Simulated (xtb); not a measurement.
**Frequency calculation of C5H3N5W (charge −1) (part 1 of 2)**

System: C5H3N5W, charge −1, multiplicity 2.
Method: GFN1-xTB (xtb 6.7.1 later snapshot).

The geometry was optimised with GFN1-xTB.

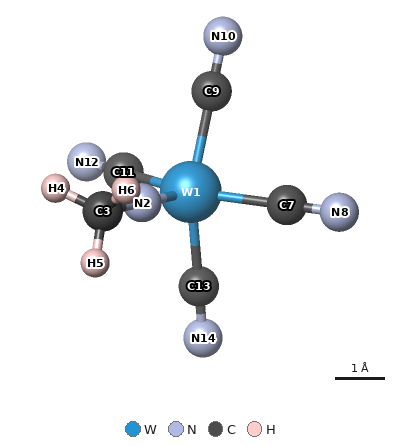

*The input geometry (ball-and-stick view, seen at a tilt; atoms are numbered from 1 in the order of the input). Sticks mark near contacts.*

Bond lengths as drawn: C–H 1.10 Å, C–N 1.16 to 1.43 Å, C–W 2.13 Å and N–W 1.77 Å.

The input (struc.xyz):
```
14
C5H3N5W
W      0.000908     0.003130    -0.740604
N     -0.001190    -0.004385     1.029877
C     -0.002812    -0.010239     2.458486
H     -0.958597     0.365556     2.839446
H      0.147643    -1.027837     2.834958
H      0.801248     0.626870     2.842494
C      2.062898     0.004924    -1.266854
N      3.190603     0.006001    -1.546624
C      0.001931     2.067044    -1.259368
N      0.002467     3.195981    -1.534170
C     -2.060024     0.005958    -1.271047
N     -3.187243     0.007473    -1.552918
C      0.000981    -2.056746    -1.275333
N      0.001188    -3.183720    -1.558333
```

File input.inp:
```
$symmetry
   desy=0.01
$end
```

Hardware: 1 thread of Arm Neoverse V2, 24 GiB of memory available, shared host.

Launched with:
```bash
xtb struc.xyz --hess --chrg -1 -u 1 --input input.inp --gfn 1 > run.log 2> xtb.err
```

Log:
```
* xtb version 6.7.1
   ID    Z sym.   atoms
    1   74 W      1
    2    7 N      2, 8, 10, 12, 14
    3    6 C      3, 7, 9, 11, 13
    4    1 H      4-6

           -------------------------------------------------
          |                Calculation Setup                |
           -------------------------------------------------

          program call               : xtb struc.xyz --hess --chrg -1 -u 1 --input input.inp --gfn 1
          coordinate file            : struc.xyz
          omp threads                :                     1

           -------------------------------------------------
          |                 G F N 1 - x T B                 |
           -------------------------------------------------

      * Hamiltonian:
        H0-scaling (s, p, d)           1.850000    2.250000    2.000000
        zeta-weighting                 0.000000
      * Dispersion:
        s8                             2.400000
        a1                             0.630000
        a2                             5.000000
        s9                             0.000000
      * Repulsion:
        kExp                           1.500000
        rExp                           1.000000
      * Coulomb:
        alpha                          2.000000
        third order                    atomic
        anisotropic                    false
      * Halogen bond correction:
        rad-scale                      1.300000
        damping                        0.440000

          ...................................................
          :                      SETUP                      :
          :.................................................:
          :  # basis functions                  56          :
          :  # atomic orbitals                  55          :
          :  # shells                           29          :
          :  # electrons                        55          :
          :  # halogen bonds                     0          :
          :  max. iterations                   250          :
          :  Hamiltonian                  GFN1-xTB          :
          :  restarted?                      false          :
          :  GBSA solvation                  false          :
          :  PC potential                    false          :
          :  electronic temp.          300.0000000     K    :
          :  accuracy                    1.0000000          :
          :  -> integral cutoff          0.2500000E+02      :
          :  -> integral neglect         0.1000000E-07      :
          :  -> SCF convergence          0.1000000E-05 Eh   :
          :  -> wf. convergence          0.2000000E-04 e    :
          :  Broyden damping             0.4000000          :
          :  net charge                         -1          :
          :  unpaired electrons                  1          :
          ...................................................

 iter      E             dE          RMSdq      gap      omega  full diag
   1    -30.9257425 -0.309257E+02  0.944E+00    2.32       0.0  T
   2    -30.9425305 -0.167879E-01  0.574E+00    2.09       1.0  T
   3    -30.8306348  0.111896E+00  0.386E+00    2.27       1.0  T
   4    -30.9719065 -0.141272E+00  0.575E-01    2.22       1.0  T
   5    -30.9752732 -0.336669E-02  0.619E-02    2.24       1.0  T
   6    -30.9753200 -0.467846E-04  0.128E-02    2.24       2.1  T
   7    -30.9753200 -0.305002E-07  0.173E-02    2.23       1.5  T
   8    -30.9753224 -0.237283E-05  0.453E-03    2.23       5.9  T
   9    -30.9753225 -0.119569E-06  0.973E-04    2.23      27.5  T
  10    -30.9753225 -0.943199E-08  0.602E-05    2.23     444.2  T
  11    -30.9753225 -0.337543E-10  0.125E-05    2.23    2130.0  T

   *** convergence criteria satisfied after 11 iterations ***

         #    Occupation            Energy/Eh            Energy/eV
      -------------------------------------------------------------
         1        2.0000           -0.6220028             -16.9256
       ...           ...                  ...                  ...
        22        2.0000           -0.3145861              -8.5603
        23        2.0000           -0.3136494              -8.5348
        24        2.0000           -0.3116496              -8.4804
        25        2.0000           -0.3116313              -8.4799
        26        2.0000           -0.2931242              -7.9763
        27        2.0000           -0.2931136              -7.9760
        28        1.0000           -0.2409076              -6.5554 (HOMO)
        29                         -0.1587761              -4.3205 (LUMO)
        30                         -0.1563096              -4.2534
        31                         -0.1562611              -4.2521
        32                         -0.0758739              -2.0646
        33                         -0.0758720              -2.0646
       ...                                ...                  ...
        55                          1.3168654              35.8337
      -------------------------------------------------------------
                  HL-Gap            0.0821315 Eh            2.2349 eV
             Fermi-level           -0.2332692 Eh           -6.3476 eV

 SCC (total)                   0 d,  0 h,  0 min,  0.012 sec
 SCC setup                      ...        0 min,  0.000 sec (  0.646%)
 Dispersion                     ...        0 min,  0.000 sec (  0.327%)
 classical contributions        ...        0 min,  0.000 sec (  0.072%)
 integral evaluation            ...        0 min,  0.003 sec ( 21.063%)
 iterations                     ...        0 min,  0.005 sec ( 37.487%)
 molecular gradient             ...        0 min,  0.005 sec ( 38.551%)
 printout                       ...        0 min,  0.000 sec (  1.766%)

         :::::::::::::::::::::::::::::::::::::::::::::::::::::
         ::                     SUMMARY                     ::
         :::::::::::::::::::::::::::::::::::::::::::::::::::::
         :: total energy             -30.496869922439 Eh    ::
         :: gradient norm              0.000182279879 Eh/a0 ::
         :: HOMO-LUMO gap              2.234911276977 eV    ::
         ::.................................................::
         :: SCC energy               -30.975322493907 Eh    ::
         :: -> electrostatic           0.159457762857 Eh    ::
         :: repulsion energy           0.486652977598 Eh    ::
         :: dispersion energy         -0.008200406130 Eh    ::
         :: halogen bond corr.         0.000000000000 Eh    ::
         :: add. restraining           0.000000000000 Eh    ::
         :: total charge              -0.999999999999 e     ::
         :::::::::::::::::::::::::::::::::::::::::::::::::::::

           -------------------------------------------------
          |                Numerical Hessian                |
           -------------------------------------------------
step length          :   0.00500
SCC accuracy         :   0.30000
Hessian scale factor :   1.00000
frozen atoms in %    :   0.00000    0
RMS gradient         :   0.00018
estimated CPU  time      0.01 min

writing file <hessian>, containing the non-mass-weighted Hessian matrix in atomic units (Eₕ/Bohr²).

 projected vibrational frequencies (cm⁻¹)
eigval :       -0.00    -0.00    -0.00     0.00     0.00     0.00
eigval :       -6.42    43.44    62.36    62.45    67.59    69.74
eigval :       69.79    79.69   204.42   204.55   222.87   258.84
eigval :      259.18   275.77   294.29   294.33   295.07   354.67
eigval :      360.68   373.96   392.97   393.06   615.98  1081.41
eigval :     1081.54  1371.42  1417.04  1460.94  1460.95  2201.16
eigval :     2206.72  2206.90  2216.13  2977.13  3008.19  3008.25
           -------------------------------------------------
          |                Property Printout                |
           -------------------------------------------------

    * Orbital Energies and Occupations

         #    Occupation            Energy/Eh            Energy/eV
      -------------------------------------------------------------
         1        2.0000           -0.6220029             -16.9256
       ...           ...                  ...                  ...
        16        2.0000           -0.3456509              -9.4056
        17        2.0000           -0.3456418              -9.4054
        18        2.0000           -0.3422740              -9.3138
        19        2.0000           -0.3422604              -9.3134
        20        2.0000           -0.3383745              -9.2076
        21        2.0000           -0.3339592              -9.0875
        22        2.0000           -0.3145860              -8.5603
        23        2.0000           -0.3136493              -8.5348
        24        2.0000           -0.3116496              -8.4804
        25        2.0000           -0.3116314              -8.4799
        26        2.0000           -0.2931241              -7.9763
        27        2.0000           -0.2931136              -7.9760
        28        1.0000           -0.2409075              -6.5554 (HOMO)
        29                         -0.1587761              -4.3205 (LUMO)
        30                         -0.1563095              -4.2534
        31                         -0.1562611              -4.2521
        32                         -0.0758738              -2.0646
        33                         -0.0758719              -2.0646
        34                         -0.0727053              -1.9784
        35                         -0.0582724              -1.5857
        36                         -0.0492941              -1.3414
        37                         -0.0287775              -0.7831
        38                         -0.0287342              -0.7819
        39                         -0.0255681              -0.6957
       ...                                ...                  ...
        55                          1.3168655              35.8337
      -------------------------------------------------------------
                  HL-Gap            0.0821315 Eh            2.2349 eV
             Fermi-level           -0.2332691 Eh           -6.3476 eV

  Mulliken/CM5 charges         n(s)   n(p)   n(d)
     1      0.62508  1.21801   0.446  0.985  3.944
     2     -0.42067 -0.84170   1.599  3.822  0.000
     3      0.09662  0.01105   0.960  2.943  0.000
     4      0.02622  0.08646   0.974  0.000  0.000
     5      0.02625  0.08649   0.974  0.000  0.000
     6      0.02621  0.08644   0.974  0.000  0.000
     7      0.00888  0.06613   1.229  2.762  0.000
     8     -0.35377 -0.47779   1.674  3.680  0.000
     9      0.00887  0.06613   1.229  2.762  0.000
    10     -0.35380 -0.47781   1.674  3.680  0.000
    11      0.00888  0.06612   1.229  2.762  0.000
    12     -0.35379 -0.47779   1.674  3.680  0.000
    13      0.00885  0.06609   1.229  2.762  0.000
    14     -0.35384 -0.47783   1.674  3.680  0.000

Wiberg/Mayer (AO) data.
largest (>0.10) Wiberg bond orders for each atom

 ---------------------------------------------------------------------------
     #   Z sym  total        # sym  WBO       # sym  WBO       # sym  WBO
```
